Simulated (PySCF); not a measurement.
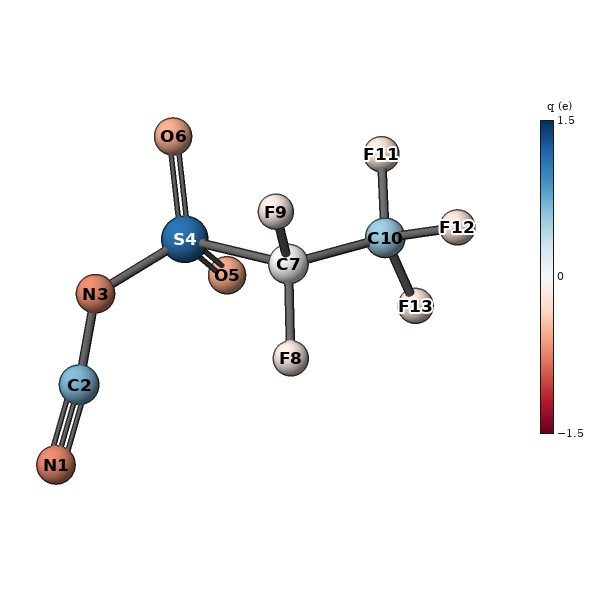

Atoms are coloured by their ESP-fitted charges. The species has charge −1 and is a spin singlet. The computed structure is the end point of a GFN2-xTB optimisation. No frequency run is at hand to confirm it as a minimum. Properties computed with PBE0/pcSseg-1, gas phase (PySCF 2.14.0).

List the ESP-fitted charges.

```json
{"atom": "N1", "value (e)": "−0.71"}
{"atom": "C2", "value (e)": "0.66"}
{"atom": "N3", "value (e)": "−0.70"}
{"atom": "S4", "value (e)": "1.11"}
{"atom": "O5", "value (e)": "−0.56"}
{"atom": "O6", "value (e)": "−0.55"}
{"atom": "C7", "value (e)": "−0.01"}
{"atom": "F8", "value (e)": "−0.12"}
{"atom": "F9", "value (e)": "−0.12"}
{"atom": "C10", "value (e)": "0.54"}
{"atom": "F11", "value (e)": "−0.17"}
{"atom": "F12", "value (e)": "−0.19"}
{"atom": "F13", "value (e)": "−0.17"}
```

The PBE0/pcSseg-1 NMR shielding run behind this (13 atoms in its input) needed 3.2 min on one thread (processor not recorded).
